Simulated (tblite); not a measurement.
# Geometry relaxation, with input and output: C4H12OSi2 (part 2 of 2)

Continued. System: C4H12OSi2. Method: GFN2-xTB geometry optimisation, gas phase (tblite 0.8.0). It belongs to a series of runs on one base structure; here: H on Si replaced by C2H5.

Geometry of the input (Å):
```
C  2.9038  0.0983  -0.3460
C  1.8435  0.0966  0.7513
Si 0.2375  -0.7325  0.3350
C  -0.7078  0.2517  -1.0917
C  -2.2331  0.1339  -0.7877
Si -2.4774  0.0387  1.1223
O  -0.9520  -0.6041  1.5593
H  2.5439  0.6428  -1.2263
H  3.1670  -0.9195  -0.6505
H  3.8029  0.5963  0.0075
H  1.6457  1.1253  1.0602
H  2.2680  -0.4140  1.6397
H  0.3783  -2.1492  -0.0490
H  -0.3823  1.2899  -1.0259
H  -0.4518  -0.1431  -2.0674
H  -2.7871  0.9768  -1.2139
H  -2.6231  -0.7927  -1.2162
H  -2.6124  1.3952  1.6961
H  -3.5736  -0.8810  1.4958
```

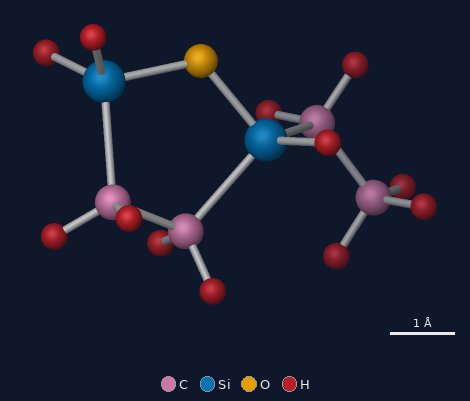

Fig. 1: The geometry at step 43 of the log (ball-and-stick view, seen at a tilt).

**Trajectory as extended XYZ, continued**
```
19
Properties=species:S:1:pos:R:3:forces:R:3 step=29 energy=-606.66702
C     2.8562    0.0911   -0.3142    0.0030  -0.0010   0.0090
C     1.8245    0.1120    0.8061    0.0110   0.0000  -0.0030
Si    0.2018   -0.6988    0.2718   -0.0020   0.0150  -0.0020
C    -0.7158    0.2441   -1.1110   -0.0100   0.0060  -0.0090
C    -2.2165    0.1439   -0.8012   -0.0070  -0.0010  -0.0010
Si   -2.4028    0.0464    1.0949   -0.0040  -0.0050  -0.0060
O    -0.9201   -0.5422    1.4621   -0.0040   0.0010  -0.0050
H     2.4821    0.6172   -1.1898    0.0140  -0.0090   0.0150
H     3.0765   -0.9331   -0.6062   -0.0010   0.0130   0.0000
H     3.7851    0.5650   -0.0011    0.0000  -0.0090  -0.0040
H     1.6513    1.1433    1.1186    0.0050  -0.0080  -0.0020
H     2.2264   -0.4114    1.6735    0.0020   0.0100  -0.0040
H     0.3299   -2.1364    0.0123   -0.0040   0.0050  -0.0030
H    -0.4186    1.2952   -1.0875    0.0080   0.0070   0.0030
H    -0.5046   -0.1123   -2.1188    0.0030  -0.0120  -0.0080
H    -2.7666    0.9628   -1.2650    0.0010   0.0000   0.0000
H    -2.6056   -0.7762   -1.2416   -0.0110  -0.0020   0.0070
H    -2.5241    1.3468    1.7481   -0.0030  -0.0070   0.0020
H    -3.3687   -0.9482    1.5415   -0.0020  -0.0030   0.0100
19
Properties=species:S:1:pos:R:3:forces:R:3 step=31 energy=-606.66716
C     2.8568    0.0905   -0.3131    0.0050  -0.0010   0.0070
C     1.8253    0.1124    0.8072    0.0010  -0.0010  -0.0090
Si    0.2019   -0.6972    0.2711   -0.0010   0.0080   0.0000
C    -0.7172    0.2448   -1.1121    0.0130  -0.0050  -0.0020
C    -2.2174    0.1437   -0.8008    0.0030   0.0060  -0.0100
Si   -2.4032    0.0463    1.0945    0.0050  -0.0100   0.0080
O    -0.9200   -0.5417    1.4618    0.0020   0.0050  -0.0130
H     2.4835    0.6175   -1.1883    0.0110  -0.0090   0.0120
H     3.0759   -0.9336   -0.6054   -0.0010   0.0090  -0.0020
H     3.7866    0.5630   -0.0005    0.0040  -0.0060   0.0000
H     1.6525    1.1440    1.1188    0.0050  -0.0080   0.0010
H     2.2272   -0.4106    1.6750   -0.0030   0.0090  -0.0070
H     0.3289   -2.1348    0.0083   -0.0020   0.0150   0.0020
H    -0.4183    1.2958   -1.0905   -0.0060  -0.0010   0.0030
H    -0.5066   -0.1135   -2.1196    0.0010  -0.0090  -0.0020
H    -2.7658    0.9627   -1.2648   -0.0180   0.0090  -0.0040
H    -2.6074   -0.7765   -1.2403   -0.0070  -0.0020   0.0010
H    -2.5266    1.3461    1.7478   -0.0020   0.0000   0.0050
H    -3.3661   -0.9496    1.5434   -0.0110  -0.0080   0.0100
19
Properties=species:S:1:pos:R:3:forces:R:3 step=34 energy=-606.66735
C     2.8587    0.0896   -0.3109    0.0070  -0.0020  -0.0050
C     1.8265    0.1127    0.8079   -0.0040   0.0030   0.0000
Si    0.2022   -0.6941    0.2702    0.0060  -0.0010  -0.0060
C    -0.7178    0.2451   -1.1141   -0.0030  -0.0040   0.0000
C    -2.2184    0.1441   -0.8011   -0.0010   0.0050   0.0010
Si   -2.4037    0.0451    1.0948   -0.0050   0.0000   0.0010
O    -0.9196   -0.5403    1.4605    0.0060   0.0050  -0.0010
H     2.4869    0.6173   -1.1853    0.0020   0.0070  -0.0110
H     3.0753   -0.9340   -0.6048    0.0040  -0.0140  -0.0030
H     3.7895    0.5597    0.0007    0.0110   0.0000   0.0130
H     1.6548    1.1443    1.1190    0.0000   0.0080   0.0020
H     2.2279   -0.4087    1.6763   -0.0060  -0.0070   0.0020
H     0.3276   -2.1308    0.0030    0.0020   0.0060   0.0060
H    -0.4186    1.2962   -1.0945   -0.0140  -0.0080  -0.0030
H    -0.5087   -0.1163   -2.1209    0.0030  -0.0010   0.0040
H    -2.7674    0.9634   -1.2649   -0.0120  -0.0020   0.0010
H    -2.6106   -0.7767   -1.2382    0.0070   0.0100  -0.0060
H    -2.5303    1.3451    1.7479    0.0010  -0.0040   0.0040
H    -3.3641   -0.9525    1.5471   -0.0040  -0.0020   0.0020
19
Properties=species:S:1:pos:R:3:forces:R:3 step=36 energy=-606.66744
C     2.8602    0.0890   -0.3102    0.0040  -0.0010  -0.0050
C     1.8269    0.1132    0.8079    0.0100   0.0060   0.0000
Si    0.2027   -0.6926    0.2693    0.0020   0.0040  -0.0010
C    -0.7182    0.2447   -1.1149   -0.0190   0.0040  -0.0010
C    -2.2189    0.1448   -0.8013   -0.0100  -0.0020   0.0080
Si   -2.4042    0.0443    1.0952   -0.0050   0.0030  -0.0060
O    -0.9189   -0.5392    1.4596    0.0000   0.0050   0.0060
H     2.4889    0.6176   -1.1846    0.0090   0.0050  -0.0060
H     3.0755   -0.9350   -0.6048    0.0040  -0.0040   0.0020
H     3.7918    0.5579    0.0023   -0.0010  -0.0060   0.0080
H     1.6560    1.1449    1.1192    0.0000   0.0070  -0.0020
H     2.2277   -0.4082    1.6768   -0.0090  -0.0080   0.0000
H     0.3271   -2.1283    0.0010    0.0060  -0.0110   0.0050
H    -0.4200    1.2958   -1.0966   -0.0060   0.0030  -0.0050
H    -0.5094   -0.1179   -2.1213    0.0020  -0.0010   0.0000
H    -2.7694    0.9637   -1.2649    0.0010  -0.0070   0.0060
H    -2.6116   -0.7760   -1.2378    0.0070   0.0070  -0.0090
H    -2.5321    1.3443    1.7483    0.0010  -0.0070   0.0040
H    -3.3639   -0.9540    1.5492    0.0040   0.0040  -0.0030
19
Properties=species:S:1:pos:R:3:forces:R:3 step=38 energy=-606.66755
C     2.8623    0.0883   -0.3097   -0.0020   0.0000   0.0030
C     1.8280    0.1142    0.8080    0.0060   0.0020  -0.0050
Si    0.2034   -0.6904    0.2681   -0.0070   0.0040   0.0060
C    -0.7200    0.2447   -1.1160   -0.0080   0.0080   0.0010
C    -2.2203    0.1454   -0.8010   -0.0080  -0.0090   0.0010
Si   -2.4049    0.0435    1.0953    0.0040   0.0000   0.0000
O    -0.9182   -0.5374    1.4587   -0.0030   0.0050   0.0060
H     2.4920    0.6183   -1.1842    0.0180  -0.0020   0.0040
H     3.0758   -0.9365   -0.6045    0.0010   0.0110   0.0050
H     3.7944    0.5553    0.0049   -0.0070  -0.0100  -0.0010
H     1.6575    1.1462    1.1193    0.0050  -0.0010  -0.0060
H     2.2267   -0.4082    1.6775   -0.0080  -0.0030  -0.0070
H     0.3269   -2.1261   -0.0008    0.0080  -0.0120   0.0050
H    -0.4222    1.2956   -1.0995    0.0000   0.0130  -0.0060
H    -0.5103   -0.1198   -2.1215   -0.0060   0.0010  -0.0010
H    -2.7717    0.9637   -1.2644    0.0040   0.0000   0.0080
H    -2.6123   -0.7748   -1.2381   -0.0040  -0.0090  -0.0110
H    -2.5340    1.3428    1.7492    0.0010  -0.0020   0.0050
H    -3.3629   -0.9556    1.5514    0.0060   0.0040  -0.0070
19
Properties=species:S:1:pos:R:3:forces:R:3 step=40 energy=-606.66769
C     2.8648    0.0874   -0.3088   -0.0040   0.0000   0.0100
C     1.8295    0.1156    0.8077   -0.0180  -0.0070  -0.0070
Si    0.2038   -0.6874    0.2669   -0.0110  -0.0050   0.0030
C    -0.7228    0.2453   -1.1174    0.0160   0.0050   0.0040
C    -2.2226    0.1455   -0.8007    0.0050  -0.0100  -0.0110
Si   -2.4056    0.0427    1.0953    0.0090   0.0000   0.0070
O    -0.9173   -0.5345    1.4581    0.0010   0.0020   0.0030
H     2.4973    0.6191   -1.1834    0.0180  -0.0030   0.0040
H     3.0763   -0.9377   -0.6036   -0.0010   0.0080   0.0030
H     3.7973    0.5513    0.0081    0.0030  -0.0030  -0.0030
H     1.6598    1.1479    1.1190    0.0090  -0.0050  -0.0070
H     2.2248   -0.4085    1.6779   -0.0030   0.0030  -0.0100
H     0.3274   -2.1242   -0.0026    0.0070   0.0060   0.0090
H    -0.4252    1.2963   -1.1039   -0.0020   0.0120  -0.0050
H    -0.5121   -0.1220   -2.1220   -0.0160   0.0060   0.0030
H    -2.7744    0.9636   -1.2632   -0.0010   0.0070   0.0070
H    -2.6136   -0.7741   -1.2394   -0.0130  -0.0180  -0.0070
H    -2.5363    1.3406    1.7508   -0.0010   0.0050   0.0050
H    -3.3610   -0.9574    1.5536    0.0010  -0.0030  -0.0080
19
Properties=species:S:1:pos:R:3:forces:R:3 step=43 energy=-606.66800
C     2.8706    0.0851   -0.3054    0.0050  -0.0030   0.0010
C     1.8305    0.1180    0.8060   -0.0150  -0.0050  -0.0040
Si    0.2032   -0.6811    0.2642    0.0010  -0.0040  -0.0080
C    -0.7277    0.2476   -1.1203    0.0080  -0.0030  -0.0010
C    -2.2275    0.1441   -0.8011    0.0100  -0.0010  -0.0020
Si   -2.4063    0.0407    1.0962   -0.0010   0.0030  -0.0020
O    -0.9146   -0.5276    1.4580    0.0050  -0.0050   0.0010
H     2.5129    0.6207   -1.1811    0.0010   0.0040  -0.0040
H     3.0775   -0.9401   -0.6012   -0.0030  -0.0140  -0.0020
H     3.8050    0.5412    0.0159    0.0110   0.0070   0.0100
H     1.6666    1.1510    1.1171   -0.0020  -0.0020  -0.0050
H     2.2195   -0.4089    1.6772    0.0040   0.0040  -0.0030
H     0.3297   -2.1184   -0.0054    0.0010   0.0180   0.0110
H    -0.4327    1.2998   -1.1153   -0.0050  -0.0060   0.0050
H    -0.5185   -0.1263   -2.1227   -0.0130   0.0110  -0.0030
H    -2.7810    0.9641   -1.2591    0.0030  -0.0040   0.0040
H    -2.6184   -0.7746   -1.2434   -0.0060   0.0000   0.0120
H    -2.5420    1.3364    1.7553   -0.0010   0.0080  -0.0020
H    -3.3566   -0.9624    1.5575   -0.0020  -0.0100  -0.0100
19
Properties=species:S:1:pos:R:3:forces:R:3 step=45 energy=-606.66809
C     2.8721    0.0844   -0.3045    0.0060  -0.0030  -0.0050
C     1.8299    0.1182    0.8053    0.0130   0.0040  -0.0030
Si    0.2029   -0.6799    0.2633    0.0040   0.0080  -0.0010
C    -0.7283    0.2479   -1.1209   -0.0100  -0.0020  -0.0050
C    -2.2279    0.1436   -0.8013   -0.0020   0.0020   0.0100
Si   -2.4063    0.0404    1.0964   -0.0010   0.0000   0.0000
O    -0.9139   -0.5264    1.4581   -0.0020  -0.0030  -0.0020
H     2.5168    0.6212   -1.1808    0.0020   0.0000   0.0010
H     3.0776   -0.9412   -0.6007   -0.0020  -0.0050   0.0010
H     3.8072    0.5394    0.0182   -0.0040  -0.0020   0.0090
H     1.6680    1.1514    1.1162   -0.0080   0.0000  -0.0040
H     2.2185   -0.4087    1.6766    0.0000   0.0020   0.0000
H     0.3304   -2.1163   -0.0052    0.0000  -0.0020   0.0060
H    -0.4347    1.3003   -1.1173   -0.0010  -0.0030   0.0080
H    -0.5208   -0.1265   -2.1230   -0.0040   0.0070  -0.0130
H    -2.7822    0.9640   -1.2578    0.0060  -0.0060   0.0010
H    -2.6198   -0.7748   -1.2436    0.0000   0.0050   0.0140
H    -2.5433    1.3361    1.7561    0.0000   0.0020  -0.0060
H    -3.3560   -0.9640    1.5575    0.0020  -0.0050  -0.0110
19
Properties=species:S:1:pos:R:3:forces:R:3 step=47 energy=-606.66820
C     2.8746    0.0833   -0.3039    0.0000   0.0000  -0.0030
C     1.8303    0.1187    0.8040    0.0220   0.0080   0.0000
Si    0.2029   -0.6778    0.2619    0.0020   0.0080   0.0060
C    -0.7298    0.2481   -1.1221   -0.0110   0.0000  -0.0030
C    -2.2286    0.1432   -0.8006   -0.0120   0.0040   0.0110
Si   -2.4065    0.0402    1.0967    0.0040  -0.0040   0.0090
O    -0.9131   -0.5252    1.4578   -0.0050   0.0040  -0.0060
H     2.5217    0.6219   -1.1802    0.0070  -0.0060   0.0050
H     3.0775   -0.9432   -0.6001    0.0030   0.0110   0.0030
H     3.8097    0.5370    0.0219   -0.0110  -0.0140   0.0000
H     1.6690    1.1521    1.1147   -0.0060   0.0040  -0.0050
H     2.2174   -0.4082    1.6760   -0.0020   0.0010   0.0020
H     0.3313   -2.1136   -0.0042    0.0010  -0.0190   0.0000
H    -0.4373    1.3007   -1.1190    0.0030   0.0020   0.0070
H    -0.5243   -0.1259   -2.1247    0.0030   0.0030  -0.0130
H    -2.7831    0.9634   -1.2562   -0.0010   0.0030  -0.0050
H    -2.6217   -0.7747   -1.2424    0.0020  -0.0020   0.0100
H    -2.5449    1.3358    1.7566    0.0000  -0.0030  -0.0070
H    -3.3548   -0.9665    1.5563    0.0040  -0.0010  -0.0100
19
Properties=species:S:1:pos:R:3:forces:R:3 step=49 energy=-606.66832
C     2.8782    0.0817   -0.3027   -0.0060   0.0020   0.0040
C     1.8317    0.1201    0.8026   -0.0030   0.0030   0.0050
Si    0.2032   -0.6740    0.2601    0.0010  -0.0080  -0.0020
C    -0.7328    0.2486   -1.1243    0.0000   0.0010   0.0020
C    -2.2307    0.1429   -0.7993   -0.0080   0.0060  -0.0010
Si   -2.4066    0.0394    1.0977    0.0050  -0.0030   0.0070
O    -0.9119   -0.5225    1.4571    0.0030   0.0050  -0.0050
H     2.5295    0.6226   -1.1791    0.0060  -0.0050  -0.0010
H     3.0776   -0.9454   -0.5989    0.0070   0.0100   0.0000
H     3.8131    0.5320    0.0272    0.0010  -0.0130  -0.0060
H     1.6707    1.1536    1.1126    0.0010   0.0080  -0.0030
H     2.2153   -0.4077    1.6756    0.0010   0.0030   0.0040
H     0.3324   -2.1106   -0.0036   -0.0010  -0.0140  -0.0020
H    -0.4411    1.3015   -1.1222    0.0020   0.0010   0.0050
H    -0.5289   -0.1256   -2.1275    0.0020   0.0040   0.0000
H    -2.7854    0.9631   -1.2542   -0.0100   0.0090  -0.0070
H    -2.6244   -0.7747   -1.2407    0.0000  -0.0070   0.0070
H    -2.5475    1.3347    1.7572   -0.0010  -0.0020  -0.0040
H    -3.3523   -0.9705    1.5550    0.0010  -0.0020  -0.0050
19
Properties=species:S:1:pos:R:3:forces:R:3 step=52 energy=-606.66843
C     2.8807    0.0804   -0.3010    0.0020  -0.0010   0.0020
C     1.8323    0.1218    0.8020   -0.0130  -0.0020  -0.0010
Si    0.2037   -0.6719    0.2580    0.0000  -0.0120  -0.0090
C    -0.7357    0.2492   -1.1259    0.0010   0.0020   0.0040
C    -2.2335    0.1435   -0.7984    0.0050   0.0010  -0.0060
Si   -2.4062    0.0384    1.0990   -0.0020   0.0040  -0.0110
O    -0.9100   -0.5194    1.4561    0.0070   0.0000   0.0030
H     2.5373    0.6228   -1.1784   -0.0020   0.0030  -0.0040
H     3.0785   -0.9463   -0.5977    0.0000  -0.0090  -0.0010
H     3.8166    0.5258    0.0313    0.0120   0.0020   0.0010
H     1.6723    1.1561    1.1103    0.0010   0.0020  -0.0010
H     2.2134   -0.4065    1.6759   -0.0010   0.0100   0.0040
H     0.3333   -2.1096   -0.0036   -0.0020  -0.0010  -0.0020
H    -0.4442    1.3023   -1.1245    0.0000  -0.0010   0.0050
H    -0.5328   -0.1248   -2.1298   -0.0020   0.0050   0.0100
H    -2.7889    0.9637   -1.2533   -0.0050  -0.0050   0.0000
H    -2.6268   -0.7753   -1.2382   -0.0010   0.0030   0.0030
H    -2.5500    1.3335    1.7574   -0.0020   0.0020   0.0040
H    -3.3499   -0.9744    1.5533    0.0000  -0.0030   0.0010
19
Properties=species:S:1:pos:R:3:forces:R:3 step=54 energy=-606.66848
C     2.8814    0.0801   -0.3006    0.0060  -0.0030  -0.0030
C     1.8318    0.1222    0.8017    0.0050   0.0000  -0.0060
Si    0.2037   -0.6725    0.2569   -0.0010   0.0000   0.0010
C    -0.7363    0.2494   -1.1260   -0.0010   0.0020   0.0020
C    -2.2340    0.1439   -0.7984    0.0020  -0.0020   0.0000
Si   -2.4060    0.0384    1.0989   -0.0010   0.0020  -0.0050
O    -0.9093   -0.5187    1.4558   -0.0020   0.0000   0.0010
H     2.5394    0.6228   -1.1785    0.0000   0.0010   0.0030
H     3.0790   -0.9468   -0.5975   -0.0040  -0.0060   0.0010
H     3.8181    0.5241    0.0323    0.0020   0.0030   0.0010
H     1.6726    1.1570    1.1092   -0.0030  -0.0030  -0.0030
H     2.2131   -0.4053    1.6762   -0.0050   0.0090   0.0010
H     0.3335   -2.1101   -0.0032   -0.0020  -0.0040  -0.0040
H    -0.4449    1.3024   -1.1238    0.0020   0.0030   0.0060
H    -0.5341   -0.1236   -2.1300    0.0010   0.0010   0.0020
H    -2.7901    0.9637   -1.2533   -0.0010  -0.0080   0.0000
H    -2.6275   -0.7755   -1.2366   -0.0010   0.0030  -0.0030
H    -2.5507    1.3335    1.7574   -0.0010  -0.0010   0.0040
H    -3.3495   -0.9756    1.5520    0.0040   0.0010   0.0010
19
Properties=species:S:1:pos:R:3:forces:R:3 step=56 energy=-606.66851
C     2.8823    0.0797   -0.3005    0.0020  -0.0020  -0.0020
C     1.8317    0.1224    0.8011    0.0080   0.0010  -0.0030
Si    0.2037   -0.6729    0.2564    0.0000   0.0040   0.0070
C    -0.7367    0.2497   -1.1258    0.0020   0.0010   0.0000
C    -2.2341    0.1440   -0.7984   -0.0030  -0.0020   0.0030
Si   -2.4059    0.0386    1.0986    0.0010  -0.0010   0.0080
O    -0.9089   -0.5183    1.4556   -0.0050   0.0010  -0.0030
H     2.5406    0.6228   -1.1784    0.0030  -0.0020   0.0040
H     3.0790   -0.9476   -0.5974   -0.0020   0.0010   0.0020
H     3.8191    0.5234    0.0329   -0.0050  -0.0020  -0.0020
H     1.6725    1.1573    1.1082   -0.0050  -0.0010  -0.0070
H     2.2125   -0.4038    1.6765   -0.0050   0.0040   0.0010
H     0.3333   -2.1107   -0.0032   -0.0020  -0.0020  -0.0050
H    -0.4452    1.3026   -1.1229    0.0020   0.0040   0.0050
H    -0.5348   -0.1228   -2.1298    0.0040   0.0000  -0.0040
H    -2.7910    0.9631   -1.2533   -0.0010  -0.0010  -0.0020
H    -2.6280   -0.7754   -1.2360    0.0010  -0.0030  -0.0070
H    -2.5511    1.3334    1.7577    0.0000  -0.0030   0.0030
H    -3.3489   -0.9762    1.5513    0.0050   0.0030   0.0010
```

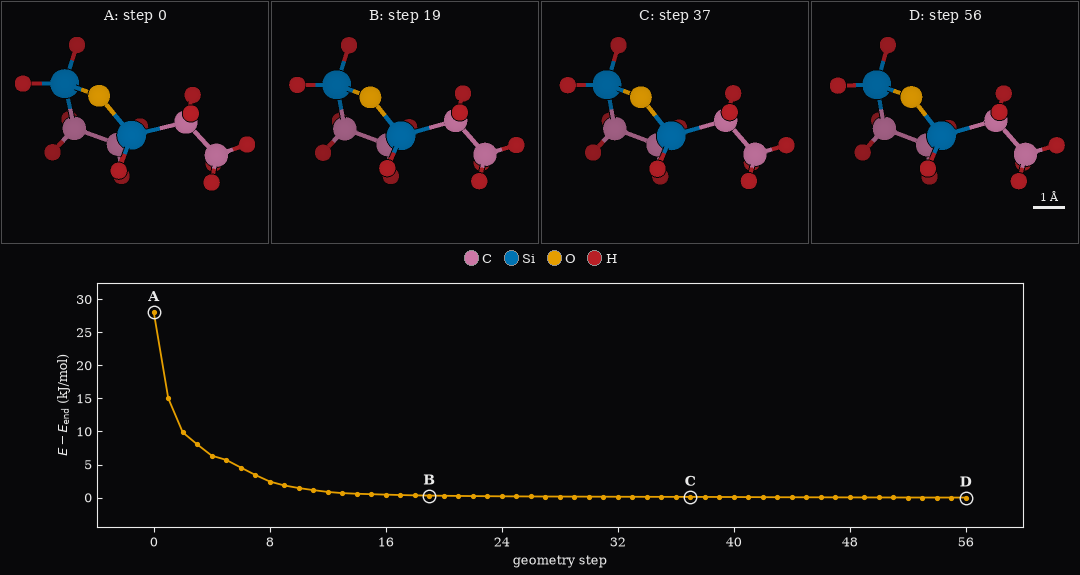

Fig. 2: Frames of the relaxation (ball-and-stick view, seen at a tilt) above the curves, on which the letters mark them (steps are counted from 0).

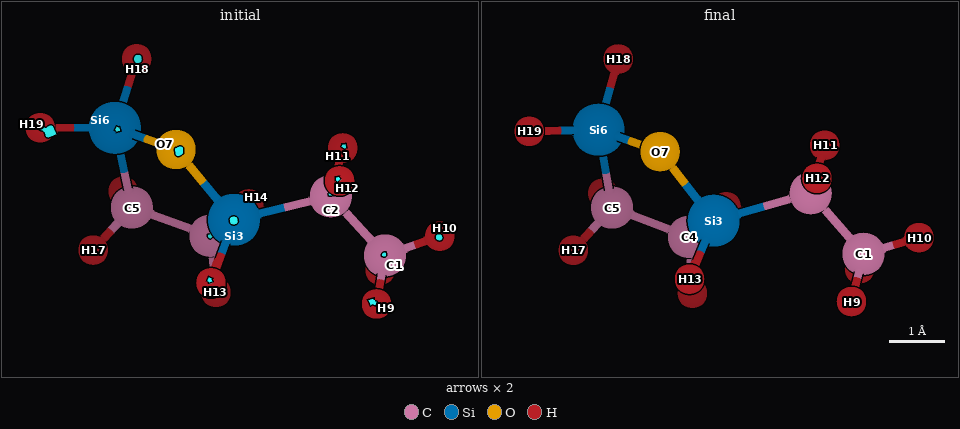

Fig. 3: Before (left) and after (right) the relaxation, at one scale (ball-and-stick view, seen at a tilt). The teal arrows give the displacements, magnified 2 times. Over 56 geometry steps the energy falls by 28.1 kJ/mol. Largest force component: 2.2 eV/Å at the start, 0.008 eV/Å at the end. The largest move after the best rigid fit is that of H19, 0.25 Å. Largest moves by element: H 0.25 Å, O 0.14 Å, Si 0.10 Å, C 0.06 Å. Distances before and after: Si3–O7 1.712 → 1.643 Å, Si3–C4 1.974 → 1.909 Å, C2–Si3 1.855 → 1.892 Å, C4–C5 1.560 → 1.536 Å. Among the angles that change: C2–Si3–C4 110.7° → 115.4°, C2–Si3–O7 114.1° → 109.4°, O7–Si6–H19 111.3° → 106.7°. (Atoms are counted from 1 in the order of the input.)

**Summary**

```json
{"quantity": "outcome", "value": "converged"}
{"quantity": "total energy", "value": "−606.6685 eV"}
{"quantity": "peak memory", "value": "0.18 GiB"}
```

Cost: the GFN2-xTB geometry optimisation behind this (19 atoms in its input) took 0.35 s of wall time on one thread of Arm Neoverse V2. The host was shared with other jobs.
